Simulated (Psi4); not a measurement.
# UCCSD/def2-SVP (core potential) run of CH2NOSn (SMILES O=C=[N][SnH2])

What is the energy change on altering one bond length of CH2NOSn at UCCSD/def2-SVP (core potential)? Input form: an ASE script.

The calculation is run with Psi4 1.11.

1 further run of the same task is left out (set aside as unsound or not needed).

## 1. The molecule

The species is CH2NOSn (6 atoms), meant as a doublet with charge 0. As SMILES, `O=C=[N][SnH2]`. Geometry: relaxed at PBE0-D4/def2-TZVP.

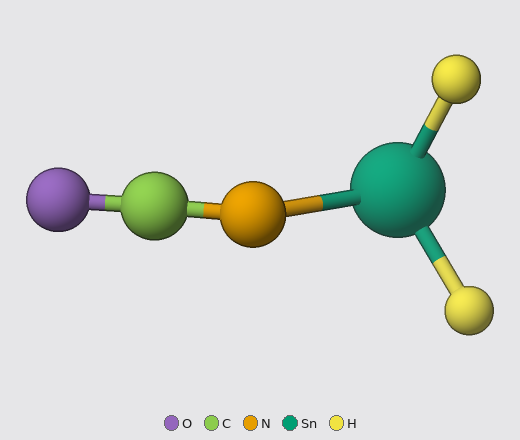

The structure, seen from a chosen angle (oxygen purple, carbon green, nitrogen amber, tin teal, hydrogen yellow).

## 2. A single-point energy at UCCSD/def2-SVP (core potential)

The input, ch2nosn.xyz:

```xyz
6
CH2NOSn
O      1.570300    -2.129800     1.227400
C      1.069400    -1.201300     0.724700
N      0.608600    -0.217300     0.215700
Sn    -1.068500     0.526400    -0.649600
H     -0.474600     1.299100    -2.067100
H     -1.663100     1.659000     0.502600
```

The input, run_ase.py:

```python
import numpy as np
from ase.calculators.psi4 import Psi4
from ase.io import read

a = read('ch2nosn.xyz')
calc = Psi4(atoms=a, method='ccsd', basis='def2-SVP', memory='2200MB', num_threads=1, charge=0, multiplicity=2, label='ch2nosn', reference='uhf')
calc.psi4.set_options({'puream': True, 'e_convergence': 1e-09, 'd_convergence': 1e-08, 'scf_type': 'pk', 'num_frozen_docc': 7, 'maxiter': 100})
a.calc = calc

print(f'energy: {a.get_potential_energy():.6f} eV')
```

On the command line:

```console
$ python run_ase.py
```

ch2nosn.dat:

```text
[...]
    !!!  WARNING: ECP capability is in beta. Please check occupations closely.  !!!
[...]
  Running in c1 symmetry.
[...]
  Nuclear repulsion =  157.383906890994950
[...]
  Multiplicity = 2
[...]
  Nalpha       = 23
  Nbeta        = 22
[...]
    Number of basis functions: 78
[...]
   @UHF iter   1:  -381.43904099169151   -2.19585e+00   6.52182e-03 ADIIS/DIIS
[...]
   @UHF iter  17:  -381.54776652684268   -4.26326e-12   7.38311e-09 DIIS
[...]
   @S^2 Observed:                7.546865306E-01
[...]
    Orbital Energies [Eh]
    ---------------------
    Alpha Occupied:
       1A    -20.585119     2A    -15.567456     3A    -11.390328
       4A     -5.902672     5A     -4.094241     6A     -4.090647
       7A     -4.087064     8A     -1.429966     9A     -1.367342
      10A     -1.358409    11A     -1.357568    12A     -1.353252
      13A     -1.352636    14A     -1.211833    15A     -0.758732
      16A     -0.702076    17A     -0.633076    18A     -0.632010
      19A     -0.582897    20A     -0.491236    21A     -0.455813
      22A     -0.423054    23A     -0.340905
    Alpha Virtual:
      24A      0.081015    25A      0.123610    26A      0.153159
[...]
  @UHF Final Energy:  -381.54776652684268
   => Energetics <=
    Nuclear Repulsion Energy =            157.3839068909949503
    One-Electron Energy =                -918.0249688813022431
    Two-Electron Energy =                 379.0932954634646421
    Total Energy =                       -381.5477665268426790
  UHF NO Occupations:
  HONO-2 :   21  A 1.9996008
  HONO-1 :   22  A 1.9985471
[...]
 Multipole Moments:
 ------------------------------------------------------------------------------------
     Multipole            Electronic (a.u.)      Nuclear  (a.u.)        Total (a.u.)
 ------------------------------------------------------------------------------------
 L = 1.  Multiply by 2.5417464519 to convert [e a0] to [Debye]
 Dipole X            :        -40.1808559           38.9273594           -1.2534965
 Dipole Y            :         29.3821661          -28.7790784            0.6030877
 Dipole Z            :        -25.3326953           24.6250062           -0.7076891
 Magnitude           :                                                    1.5607025
[...]
      * MP2 total energy                      = -382.101603552831250
[...]
      * CCSD total energy                     = -382.118009595497654
```

Standard output:

```text
energy: -10397.960666 eV
```

Wall time 62 s (1 thread of AMD EPYC 7B13 (Zen 3), shared host); peak memory 0.46 GiB.

## 3. The distorted shape, same level

The input, ch2nosn.xyz:

```xyz
6
CH2NOSn
O      1.392116    -2.361628     1.652683
C      0.891216    -1.433128     1.149983
N      0.430416    -0.449128     0.640983
Sn    -1.246684     0.294572    -0.224317
H     -0.474600     1.299100    -2.067100
H     -1.841284     1.427172     0.927883
```

The input, run.py:

```python
import numpy as np
from ase.calculators.psi4 import Psi4
from ase.io import read

a = read('ch2nosn.xyz')
calc = Psi4(atoms=a, method='ccsd', basis='def2-SVP', memory='2200MB', num_threads=1, charge=0, multiplicity=2, label='ch2nosn', reference='uhf')
calc.psi4.set_options({'puream': True, 'e_convergence': 1e-09, 'd_convergence': 1e-08, 'scf_type': 'pk', 'num_frozen_docc': 7, 'maxiter': 100})
a.calc = calc

print(f'energy: {a.get_potential_energy():.6f} eV')
```

On the command line:

```console
$ python run.py
```

ch2nosn.dat:

```text
[...]
    !!!  WARNING: ECP capability is in beta. Please check occupations closely.  !!!
[...]
  Running in c1 symmetry.
[...]
  Nuclear repulsion =  155.524930531524546
[...]
  Multiplicity = 2
[...]
  Nalpha       = 23
  Nbeta        = 22
[...]
    Number of basis functions: 78
[...]
   @UHF iter   1:  -381.39289901554139   -2.28225e+00   6.66518e-03 ADIIS/DIIS
[...]
   @UHF iter  21:  -381.51202289367109   -2.84217e-12   7.35157e-09 DIIS
[...]
   @S^2 Observed:                8.579361361E-01
[...]
    Orbital Energies [Eh]
    ---------------------
    Alpha Occupied:
       1A    -20.589788     2A    -15.572553     3A    -11.395572
       4A     -5.910147     5A     -4.101924     6A     -4.097795
       7A     -4.093691     8A     -1.434318     9A     -1.373390
      10A     -1.365741    11A     -1.363161    12A     -1.360530
      13A     -1.358462    14A     -1.216778    15A     -0.753192
      16A     -0.703204    17A     -0.637470    18A     -0.635070
      19A     -0.569525    20A     -0.478615    21A     -0.459090
      22A     -0.429128    23A     -0.349233
    Alpha Virtual:
      24A      0.052893    25A      0.090323    26A      0.139315
[...]
  @UHF Final Energy:  -381.51202289367109
   => Energetics <=
    Nuclear Repulsion Energy =            155.5249305315245465
    One-Electron Energy =                -914.1053984263487564
    Two-Electron Energy =                 377.0684450011531226
    Total Energy =                       -381.5120228936710873
  UHF NO Occupations:
  HONO-2 :   21  A 1.9987770
  HONO-1 :   22  A 1.9463060
[...]
 Multipole Moments:
 ------------------------------------------------------------------------------------
     Multipole            Electronic (a.u.)      Nuclear  (a.u.)        Total (a.u.)
 ------------------------------------------------------------------------------------
 L = 1.  Multiply by 2.5417464519 to convert [e a0] to [Debye]
 Dipole X            :        -40.4462446           39.1709152           -1.2753294
 Dipole Y            :         28.9394552          -28.4621978            0.4772574
 Dipole Z            :        -24.4262753           24.0436962           -0.3825791
 Magnitude           :                                                    1.4144280
[...]
      * MP2 total energy                      = -382.062367937461374
[...]
      * CCSD total energy                     = -382.084557683110916
```

The script printed:

```text
energy: -10397.050393 eV
```

It took 64 s on 1 thread of AMD EPYC 7B13 (Zen 3), shared host; peak memory 0.47 GiB.

## 4. Results

At UCCSD/def2-SVP (core potential), 7 core orbitals frozen:

| quantity | value |
| --- | --- |
| first shape: total energy | -382.11801 Eh |
| first shape: HOMO energy (Hartree–Fock orbitals) (highest over α and β) | -9.28 eV |
| first shape: LUMO energy (Hartree–Fock orbitals) (lowest over α and β) | -0.21 eV |
| first shape: correlation energy (7 core orbitals frozen) | -570.2 mEh |
| first shape: ⟨S²⟩ of the reference determinant | 0.755 |
| first shape: T1 diagnostic | 0.022 |
| distorted shape: total energy | -382.08456 Eh |
| distorted shape: HOMO energy (Hartree–Fock orbitals) (highest over α and β) | -9.50 eV |
| distorted shape: LUMO energy (Hartree–Fock orbitals) (lowest over α and β) | -0.57 eV |
| distorted shape: correlation energy (7 core orbitals frozen) | -572.5 mEh |
| distorted shape: ⟨S²⟩ of the reference determinant | 0.858 |
| distorted shape: T1 diagnostic | 0.035 |
| energy change with the Sn4–H5 bond stretched from 1.720 to 2.236 Å | 0.910 eV |

**Reading.** With the Sn4–H5 bond stretched from 1.720 to 2.236 Å the energy rises by 0.91 eV (21.0 kcal/mol). The first shape isn't relaxed at this level, so the change isn't measured from a minimum. ⟨S²⟩ (distorted shape) is 0.86 where a pure doublet has 0.75: the reference is spin-contaminated.
